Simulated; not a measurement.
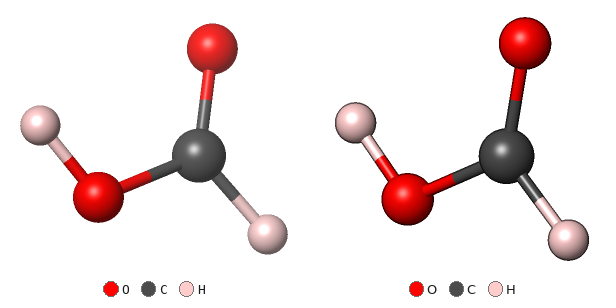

The same structure drawn twice, from different directions.

The computed structure is the end point of a PBE0-D4/def2-TZVP optimisation. No frequency run is at hand to confirm it as a minimum.

Identify the structure.

It has 5 atoms: 1 carbon, 2 hydrogen and 2 oxygen (CH2O2). The point group is Cs. All atoms lie on one plane. Coordination: 1 O bent; 1 C trigonal planar.

Cost: the PBE0-D4/def2-TZVP relaxation behind this (5 atoms in its input) took 4.2 s (wall time) on 4 threads (processor not recorded). The program was a development build.
